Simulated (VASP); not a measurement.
**GaN: excitons from the Bethe-Salpeter equation**

Wanted: the lowest vertical excitons of GaN and its absorption. The cell is of the zinc-blende type, one of the forms listed for this formula. The start is a computed cell from the Materials Project.

Main program and level: VASP 6.6.1; LDA; plane waves and PAW (Ga_d_GW, N_GW), in the first sound run; inputs show where later runs differ.

### 1. The starting structure

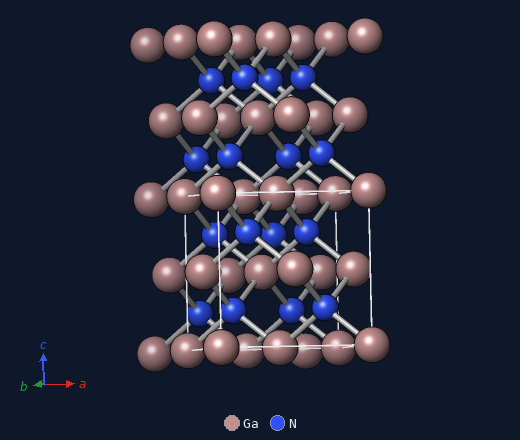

Start, viewed slightly off an axis; gallium pink, nitrogen blue. 1×2×2 cells are drawn. This picture shows the conventional cell, with its axes. Bonds to atoms that aren't drawn are left out. Some periodic images of atoms are drawn too.

Structure file:

```xyz
2
Lattice="0.0000 2.2535 2.2535 2.2535 0.0000 2.2535 2.2535 2.2535 0.0000" Properties=species:S:1:pos:R:3 pbc="T T T"
Ga    0.0000    0.0000    0.0000
N     1.1268    1.1268    1.1268
```

### 2. Ground state

The orbitals come from a self-consistent LDA run with a tight EDIFF and a narrow smearing. KPOINTS_OPT adds the bands along a path, which shows whether the mesh holds the band edges.

INCAR

```
SYSTEM = GaN
PREC = Accurate
ENCUT = 450
EDIFF = 1E-08
NELM = 100
ISMEAR = 0
SIGMA = 0.01
LREAL = .FALSE.
ALGO = Normal
GGA = CA
NBANDS = 15
LORBIT = 11
LWAVE = .TRUE.
LCHARG = .FALSE.
KPAR = 8
```

POSCAR

```
GaN
1.0
    0.0000000000      2.2535006075      2.2535006075
    2.2535006075      0.0000000000      2.2535006075
    2.2535006075      2.2535006075      0.0000000000
Ga N
1 1
Direct
    0.0000000000      0.0000000000      0.0000000000
    0.2500000000      0.2500000000      0.2500000000
```

KPOINTS

```
Automatic mesh
0
Gamma
10 10 10
0 0 0
```

KPOINTS_OPT

```
Line mode
12
Line-mode
Reciprocal
  0.00000000   0.00000000   0.00000000 GAMMA
  0.50000000   0.00000000   0.50000000 X

  0.50000000   0.00000000   0.50000000 X
  0.50000000   0.25000000   0.75000000 W

  0.50000000   0.25000000   0.75000000 W
  0.37500000   0.37500000   0.75000000 K

  0.37500000   0.37500000   0.75000000 K
  0.00000000   0.00000000   0.00000000 GAMMA

  0.00000000   0.00000000   0.00000000 GAMMA
  0.50000000   0.50000000   0.50000000 L

  0.50000000   0.50000000   0.50000000 L
  0.62500000   0.25000000   0.62500000 U

  0.62500000   0.25000000   0.62500000 U
  0.50000000   0.25000000   0.75000000 W

  0.50000000   0.25000000   0.75000000 W
  0.50000000   0.50000000   0.50000000 L

  0.50000000   0.50000000   0.50000000 L
  0.37500000   0.37500000   0.75000000 K

  0.62500000   0.25000000   0.62500000 U
  0.50000000   0.00000000   0.50000000 X
```

The projector-augmented-wave data sets are Ga_d_GW and N_GW (LDA family, release 64).

Command:

```sh
$ mpirun -np 8 vasp_std
```

Log:

```text
[banner, memory and clock lines left out]
running    8 mpi-ranks, on    1 nodes
 distrk:  each k-point on    1 cores,    8 groups
 distr:  one band on    1 cores,    1 groups

 POSCAR found type information on POSCAR GaN
 POSCAR found :  2 types and       2 ions
|                                                                             |
|           W    W    AA    RRRRR   N    N  II  N    N   GGGG   !!!           |
|           W    W   A  A   R    R  NN   N  II  NN   N  G    G  !!!           |
|           W    W  A    A  R    R  N N  N  II  N N  N  G       !!!           |
|           W WW W  AAAAAA  RRRRR   N  N N  II  N  N N  G  GGG   !            |
|           WW  WW  A    A  R   R   N   NN  II  N   NN  G    G                |
|           W    W  A    A  R    R  N    N  II  N    N   GGGG   !!!           |
|                                                                             |
|     For optimal performance we recommend to set                             |
|       NCORE = 2 up to number-of-cores-per-socket                            |
|     NCORE specifies how many cores store one orbital (NPAR=cpu/NCORE).      |
|     This setting can greatly improve the performance of VASP for DFT.       |
|     The default, NCORE=1 might be grossly inefficient on modern             |
|     multi-core architectures or massively parallel machines. Do your        |
|     Unfortunately you need to use the default for GW and RPA                |
|     calculations (for HF NCORE is supported but not extensively tested      |
|     yet).                                                                   |
|                                                                             |

 LDA part: xc-table for (Slater(with rela. corr.)+CA(PZ))
 , standard interpolation
 POSCAR, INCAR and KPOINTS ok, starting setup
 FFT: planning ... GRIDC
 FFT: planning ... GRID_SOFT
 FFT: planning ... GRID
 WAVECAR not read
 entering main loop
       N       E                     dE             d eps       ncg     rms          rms(c)
DAV:   1     0.130290754004E+03    0.13029E+03   -0.10384E+04  1521   0.178E+03
DAV:   2    -0.694515005190E+01   -0.13724E+03   -0.12988E+03  1592   0.381E+02
DAV:   3    -0.157568933375E+02   -0.88117E+01   -0.87551E+01  1781   0.110E+02
DAV:   4    -0.159158280474E+02   -0.15893E+00   -0.15891E+00  1669   0.165E+01
DAV:   5    -0.159205709857E+02   -0.47429E-02   -0.47429E-02  1864   0.284E+00    0.110E+01
DAV:   6    -0.139896646066E+02    0.19309E+01   -0.52186E+00  2171   0.497E+01    0.522E+00
DAV:   7    -0.139558021112E+02    0.33862E-01   -0.28351E-01  1837   0.941E+00    0.325E+00
DAV:   8    -0.139322636745E+02    0.23538E-01   -0.69006E-02  1679   0.343E+00    0.408E-01
DAV:   9    -0.139303577018E+02    0.19060E-02   -0.72631E-03  2280   0.207E+00    0.775E-02
DAV:  10    -0.139304130839E+02   -0.55382E-04   -0.55210E-04  1721   0.360E-01    0.147E-02
DAV:  11    -0.139304075859E+02    0.54980E-05   -0.34766E-05  2349   0.136E-01    0.542E-03
DAV:  12    -0.139304077708E+02   -0.18496E-06   -0.31199E-06  1760   0.309E-02    0.195E-03
DAV:  13    -0.139304077616E+02    0.91995E-08   -0.33254E-07  2010   0.631E-03    0.227E-04
DAV:  14    -0.139304077552E+02    0.64429E-08   -0.63141E-09  1080   0.139E-03
   1 F= -.13930408E+02 E0= -.13930408E+02  d E =-.272166E-87
 Start KPOINTS_OPT (optional k-point list driver)
k-point batch [1-47\120]
       N       E                     dE             ncg
DAV:   1     0.181740509148E+04   -0.26549E+05     1591
DAV:   2    -0.399804120193E+04   -0.58154E+04     1613
DAV:   3    -0.438059244307E+04   -0.38255E+03     1774
DAV:   4    -0.438768067702E+04   -0.70882E+01     1711
DAV:   5    -0.438788850068E+04   -0.20782E+00     1850
DAV:   6    -0.438789898535E+04   -0.10485E-01     1923
DAV:   7    -0.438789931560E+04   -0.33025E-03     1996
DAV:   8    -0.438789932587E+04   -0.10269E-04     1923
DAV:   9    -0.438789932591E+04   -0.40674E-07     1542
DAV:  10    -0.438789932592E+04   -0.17808E-08     1237
[...]
k-point batch [95-120\120]
       N       E                     dE             ncg
DAV:   1     0.170205218620E+05   -0.18320E+05      860
DAV:   2     0.137611164380E+05   -0.32594E+04      885
DAV:   3     0.135438101759E+05   -0.21731E+03      976
DAV:   4     0.135398254229E+05   -0.39848E+01      913
DAV:   5     0.135397085908E+05   -0.11683E+00     1079
DAV:   6     0.135397033343E+05   -0.52565E-02     1010
DAV:   7     0.135397031990E+05   -0.13536E-03     1140
DAV:   8     0.135397031950E+05   -0.40184E-05     1066
DAV:   9     0.135397031949E+05   -0.11469E-07      869
DAV:  10     0.135397031949E+05   -0.26921E-09      747
 writing wavefunctions
```

Elapsed: 15 s, on 8 MPI ranks of AMD EPYC 7R43, shared host; peak memory 0.97 GiB; 1.9 min of CPU time.

Lines that name or quote the potential files are left out of all logs, and their timing lines are given in words.

From OUTCAR (step 2):

```text
ion  position               nearest neighbor table
   1  0.000  0.000  0.000-   2 1.95   2 1.95   2 1.95   2 1.95
   2  0.250  0.250  0.250-   1 1.95   1 1.95   1 1.95   1 1.95

  LATTYP: Found a face centered cubic cell.
 ALAT       =     4.5070012150

 Subroutine GETGRP returns: Found 24 space group operations
 (whereof 24 operations were pure point group operations)

The static configuration has the point symmetry T_d .

 Found     47 irreducible k-points:

   k-points           NKPTS =     47   k-points in BZ     NKDIM =     47   number of bands    NBANDS=     15

   dimension x,y,z NGX =    24 NGY =   24 NGZ =   24
   dimension x,y,z NGXF=    48 NGYF=   48 NGZF=   48

   ENCUT  =  450.0 eV  33.07 Ry    5.75 a.u.   5.51  5.51  5.51*2*pi/ulx,y,z

   NELECT =      18.0000    total number of electrons

 k-points in reciprocal lattice and weights: Automatic mesh
   0.00000000  0.00000000  0.00000000       0.001
   0.10000000  0.00000000  0.00000000       0.008
   0.20000000  0.00000000  0.00000000       0.008
   0.30000000  0.00000000  0.00000000       0.008
   0.40000000  0.00000000  0.00000000       0.008
   0.50000000  0.00000000  0.00000000       0.004
   0.10000000  0.10000000  0.00000000       0.006
   0.20000000  0.10000000  0.00000000       0.024
   0.30000000  0.10000000  0.00000000       0.024
[...]
-0.30000000  0.40000000  0.20000000       0.024
  -0.30000000  0.50000000  0.20000000       0.012

 average (electrostatic) potential at core
       1 -64.9708       2 -64.5810

 E-fermi :   4.9663

 k-point     1 :       0.0000    0.0000    0.0000
  band No.  band energies     occupation
    ...
      5      -8.4573      2.00000
      6      -8.4573      2.00000
      7       4.8282      2.00000
      8       4.8282      2.00000
      9       4.8282      2.00000
     10       6.5779      0.00000
     11      14.9399      0.00000
     12      14.9399      0.00000
     13      14.9399      0.00000
     14      22.1636      0.00000
    ...

 k-point     2 :       0.1000    0.0000    0.0000
  band No.  band energies     occupation
    ...
      5      -8.4587      2.00000
      6      -8.4587      2.00000
      7       3.7388      2.00000
      8       4.7208      2.00000
      9       4.7208      2.00000
     10       7.4157      0.00000
     11      14.4449      0.00000
     12      15.1040      0.00000
     13      15.1040      0.00000
     14      22.1430      0.00000
    ...

 k-point     3 :       0.2000    0.0000    0.0000
  band No.  band energies     occupation
    ...
      5      -8.4575      2.00000
      6      -8.4575      2.00000
      7       1.9214      2.00000
      8       4.4564      2.00000
      9       4.4564      2.00000
     10       8.4666      0.00000
     11      13.6809      0.00000
     12      15.3710      0.00000
     13      15.3710      0.00000
     14      21.0504      0.00000
    ...

  Total       -1.0107428     -1.0107428     -1.0107428     -0.0000000      0.0000000      0.0000000
  in kB      -70.7535430    -70.7535430    -70.7535430     -0.0000000      0.0000000      0.0000000
  external PRESSURE =     -70.7535430 kB  Pullay stress =       0.0000000 kB

  energy-cutoff  :      450.00
  volume of cell :       22.89
      direct lattice vectors                 reciprocal lattice vectors
     0.000000000  2.253500607  2.253500607    -0.221877020  0.221877020  0.221877020
     2.253500607  0.000000000  2.253500607     0.221877020 -0.221877020  0.221877020
     2.253500607  2.253500607  0.000000000     0.221877020  0.221877020 -0.221877020

 POSITION                                       TOTAL-FORCE (eV/Angst)
 -----------------------------------------------------------------------------------
      0.00000      0.00000      0.00000         0.000000      0.000000      0.000000
      1.12675      1.12675      1.12675        -0.000000     -0.000000     -0.000000
 -----------------------------------------------------------------------------------
    total drift:                                0.000002      0.000002      0.000002

  FREE ENERGIE OF THE ION-ELECTRON SYSTEM (eV)
  ---------------------------------------------------
  free  energy   TOTEN  =       -13.9304077552 eV

  energy  without entropy=      -13.9304077552  energy(sigma->0) =      -13.93040776

 total charge
# of ion       s       p       d       tot
------------------------------------------
    1        0.791   0.910  10.124  11.825
    2        1.188   2.438   0.000   3.626
--------------------------------------------------
tot          1.979   3.348  10.124  15.451

[... 3 further parts left out ...]
```

This step gave:

```yaml
free_energy_toten: -13.93 eV
fermi_energy: 4.966 eV
pressure: -7.075 GPa
least_gap_on_mesh_and_path: 1.750 eV
least_direct_gap_on_mesh_and_path: 1.750 eV
```

The highest empty bands on the path are converged less tightly, to about 0.1 eV. The electronic bands at the labelled points (eV, zero at the valence-band top; v1 is the highest filled band, c1 the lowest empty one):

```csv
point,v3,v2,v1,c1,c2
Γ,0.00,0.00,0.00,1.75,10.11
X,-6.20,-2.73,-2.73,3.25,6.49
W,-5.77,-3.74,-3.69,6.12,8.25
K,-5.94,-4.31,-2.19,4.88,7.73
Γ,0.00,0.00,0.00,1.75,10.11
L,-7.11,-0.98,-0.98,4.55,8.60
U,-5.94,-4.31,-2.19,4.88,7.73
W,-5.77,-3.74,-3.69,6.12,8.25
L,-7.11,-0.98,-0.98,4.55,8.60
K,-5.94,-4.31,-2.19,4.88,7.73
jump to U,-5.94,-4.31,-2.19,4.88,7.73
X,-6.20,-2.73,-2.73,3.25,6.49
```

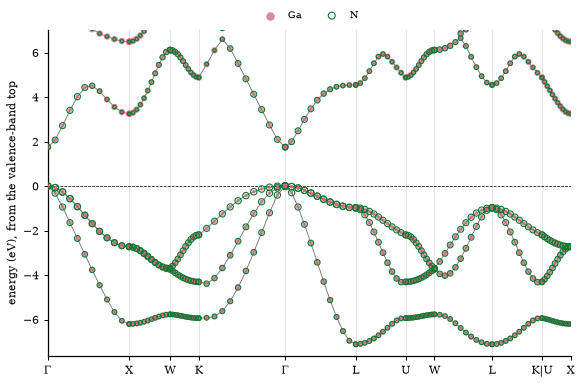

Electronic bands along the path; dots are coloured as in the legend, and their area grows with the weight.

The cell has a gap of 1.75 eV on mesh and path and a pressure of -7.1 GPa, which holds the misfit of the given cell and coordinates with this functional, and any error of cutoff, mesh and data sets. Spin-orbit coupling is left out, which can shift or reorder these edges.

### 3. Empty bands

The next step needs empty bands that the ground-state run didn't converge, so the Hamiltonian is diagonalised exactly for NBANDS bands, in a single step. LOPTICS writes the k-derivatives of the orbitals (WAVEDER), which give the long-wavelength limit of the screening.

INCAR

```
SYSTEM = GaN
PREC = Accurate
ENCUT = 450
ISMEAR = 0
SIGMA = 0.01
LREAL = .FALSE.
GGA = CA
NBANDS = 56
ALGO = Exact
NELM = 1
LWAVE = .TRUE.
LCHARG = .FALSE.
LOPTICS = .TRUE.
NEDOS = 1000
CSHIFT = 0.1
```

POSCAR is that of step 2.

KPOINTS is that of step 2.

Command:

```sh
$ mpirun -np 8 vasp_std
```

Log:

```text
[banner, memory and clock lines left out]
running    8 mpi-ranks, on    1 nodes
 distrk:  each k-point on    8 cores,    1 groups
 distr:  one band on    1 cores,    8 groups

 POSCAR found type information on POSCAR GaN
 POSCAR found :  2 types and       2 ions
 [... a notice as in an earlier step ...]

 LDA part: xc-table for (Slater(with rela. corr.)+CA(PZ))
 , standard interpolation
 found WAVECAR, reading the header
  number of bands has changed, file:    15 present:    56
  trying to continue reading WAVECAR, but it might fail
 POSCAR, INCAR and KPOINTS ok, starting setup
 FFT: planning ... GRIDC
 FFT: planning ... GRID_SOFT
 FFT: planning ... GRID
 reading WAVECAR
 random initialization beyond band           15
 the WAVECAR file was read successfully
 initial charge from wavefunction
 entering main loop
       N       E                     dE             d eps       ncg     rms          rms(c)
DIA:   1    -0.139304077542E+02   -0.13930E+02    0.00000E+00     0   0.000E+00
   1 F= -.13930408E+02 E0= -.13930408E+02  d E =-.316763E-12
 writing wavefunctions
 optical routines
 imaginary and real dielectric function
 recalculating local potential from charge density
 direction            1
 direction            2
 direction            3
```

It took 13 s on 8 MPI ranks; peak memory 0.91 GiB.

OUTCAR, selected parts (step 3):

```text
The static configuration has the point symmetry T_d .

 Found     47 irreducible k-points:

   k-points           NKPTS =     47   k-points in BZ     NKDIM =     47   number of bands    NBANDS=     56

   NELECT =      18.0000    total number of electrons

 E-fermi :   4.8705

 k-point     1 :       0.0000    0.0000    0.0000
  band No.  band energies     occupation
    ...
      5      -8.4573      2.00000
      6      -8.4573      2.00000
      7       4.8283      2.00000
      8       4.8283      2.00000
      9       4.8283      2.00000
     10       6.5779      0.00000
     11      14.9399      0.00000
     12      14.9399      0.00000
     13      14.9399      0.00000
     14      22.1636      0.00000
    ...

 k-point     2 :       0.1000    0.0000    0.0000
  band No.  band energies     occupation
    ...
      5      -8.4587      2.00000
      6      -8.4587      2.00000
      7       3.7388      2.00000
      8       4.7208      2.00000
      9       4.7208      2.00000
     10       7.4158      0.00000
     11      14.4449      0.00000
     12      15.1040      0.00000
     13      15.1040      0.00000
     14      22.1413      0.00000
    ...

  Total       -1.0108274     -1.0108274     -1.0108274      0.0000000      0.0000000      0.0000000
  in kB      -70.7594685    -70.7594685    -70.7594685      0.0000000      0.0000000      0.0000000
  external PRESSURE =     -70.7594685 kB  Pullay stress =       0.0000000 kB

 POSITION                                       TOTAL-FORCE (eV/Angst)
 -----------------------------------------------------------------------------------
      0.00000      0.00000      0.00000        -0.000000     -0.000000      0.000000
      1.12675      1.12675      1.12675         0.000000      0.000000     -0.000000
 -----------------------------------------------------------------------------------
    total drift:                                0.000002      0.000002      0.000002

  FREE ENERGIE OF THE ION-ELECTRON SYSTEM (eV)
  ---------------------------------------------------
  free  energy   TOTEN  =       -13.9304077542 eV

  energy  without entropy=      -13.9304077542  energy(sigma->0) =      -13.93040775

 plasma frequency squared (from intraband transitions) (eV^2)
  --------------------------------------------------------------------------------------
       0.000       0.000       0.000
       0.000       0.000       0.000
       0.000       0.000       0.000

[... 7 parts as in an earlier step ...]

[... 5 further parts left out ...]
```

WAVECAR now holds 56 bands for 18 electrons. Its independent-particle dielectric tensor has xx, yy, zz = 6.2, 6.2, 6.2 on this mesh, which isn't tested for convergence in mesh or bands and lacks local fields.

(Continued in part 2 of 4.)

[Lines on the potential files, build, host, timing and source positions are cut from VASP's logs without a mark.]

[Logs are printed without paths, hosts, clocks, repeated set-up lines and the standing remarks that a program may print on its own settings, such as how far it seeks lower states.]

[Hosts, paths, dates, database ids (printed as entryN), source tags and the programs' standing remarks are cut or masked in the printed files.]

[Pressures printed for these runs are not shown converged in the cutoff: they can be off by several GPa and have the wrong sign.]

[In band tables of VASP the shares of atoms and orbitals are scaled to a sum of 1 inside the atoms' spheres.]
